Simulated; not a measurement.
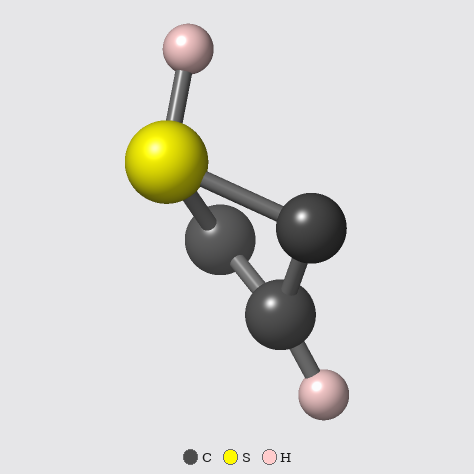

The structure as it stands in the input.

Input:

```yaml
crystal:
  periodic: [false, false, false]
  atoms:
    - {symbol: C, position_ang: [0.848564, 0.631451, 0.015559]}
    - {symbol: C, position_ang: [0.535618, -0.566017, -0.661409]}
    - {symbol: S, position_ang: [-0.498046, 0.249762, 1.288304]}
    - {symbol: C, position_ang: [-0.850801, -0.418879, -0.444971]}
    - {symbol: H, position_ang: [1.073718, -1.080671, -1.472519]}
    - {symbol: H, position_ang: [-1.241262, 1.413000, 1.369919]}
basis:
  gaussian: {orbitals: def2-TZVP}
hamiltonian: {xc: pbe0, dispersion: d4}
relax: {f_tol: 0.005, max_steps: 200}
```

It was started with:

```sh
dft run in.yaml --threads 2 --pin off --events-out ev --progress --plain --max-ram 4352MiB
```

Output (its end):

```
mean field -13966.16251025 eV, -513.2470056466 hartree, gradient 1.7e-5 eV, S^2 0.000000; 1 other end points of the search recorded, 0 dependent functions left out
the calculation of the forces begins
reference -13966.16253497 eV, -513.2470065552 hartree; 18, 18 occupied and 124, 124 virtual orbitals, 899 factors
Total energy: -13966.27070199 eV, -513.2509816198 hartree
Atom 0 at     0.824201     0.628948     0.020828 Å, force    -0.001519    -0.000823    -0.000694 eV/Å
Atom 1 at     0.528770    -0.560220    -0.649650 Å, force     0.000487    -0.000273    -0.001170 eV/Å
Atom 2 at    -0.484823     0.242144     1.255801 Å, force    -0.000665     0.000261     0.002141 eV/Å
Atom 3 at    -0.841688    -0.401715    -0.431300 Å, force     0.001585     0.000947    -0.000060 eV/Å
Atom 4 at     1.057993    -1.066145    -1.446245 Å, force    -0.000232     0.000135     0.000372 eV/Å
Atom 5 at    -1.216662     1.385634     1.345448 Å, force     0.000344    -0.000247    -0.000588 eV/Å
Dipole moment:    -0.037401    -0.092227     0.348015 e Å
```

Time and hardware: a run of the PBE0-D4/def2-TZVP calculation behind this (6 atoms in its input) took 18 s on 2 threads of Arm Neoverse V2. The host was shared, so the time is rough. The program was a development build.
